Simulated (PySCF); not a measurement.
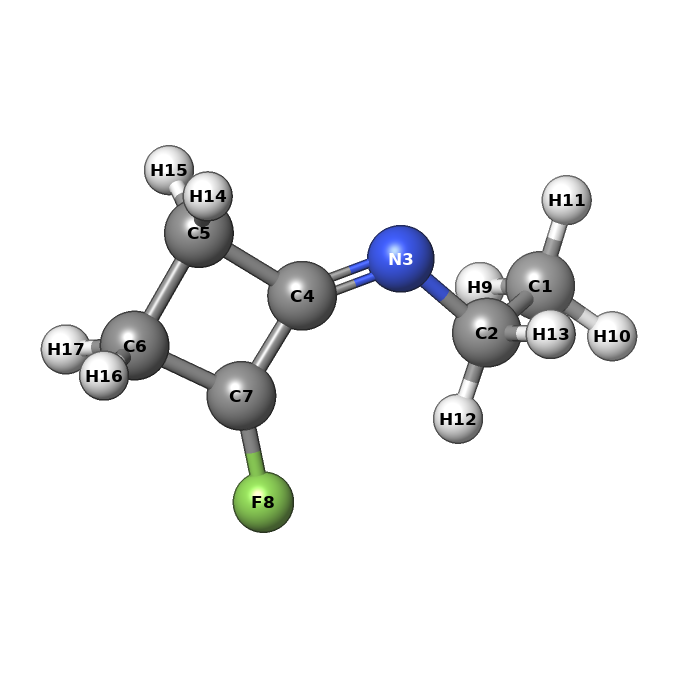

Charge 0, doublet. The geometry was computed by an optimisation with GFN2-xTB. No frequency run is at hand to confirm it as a minimum. Computed with UKS B3LYP, pcH-1 on C F H N, non-relativistic (PySCF 2.14.0). Fermi-contact and spin-dipolar terms alone, no spin-orbit part.

Which nucleus has the largest dipolar (anisotropic) hyperfine coupling?

19F at F8: principal values −181.3, −157.4, 338.7 MHz.

List the isotropic and dipolar parts for the nuclei with the largest dipolar parts, one of each equivalent set.

```tsv
atom	isotope	a_iso (MHz)	dipolar part (MHz)
F8	19F	115.8	−181.3, −157.4, 338.7
C7	13C	78.3	−59.8, −55.9, 115.7
N3	14N	18.7	−22.2, −22.0, 44.2
C4	13C	−44.3	−24.7, 6.3, 18.3
H16	1H	84.4	−3.2, −2.8, 6.0
H17	1H	84.1	−3.2, −2.7, 5.9
H13	1H	66.3	−3.5, −2.3, 5.8
C1	13C	22.9	−2.3, −2.2, 4.5
```

The PySCF run behind this (17 atoms in its input) took 89 s on one thread of Arm Neoverse V2, with a peak memory of 0.97 GiB. The host was shared, so the time is rough.
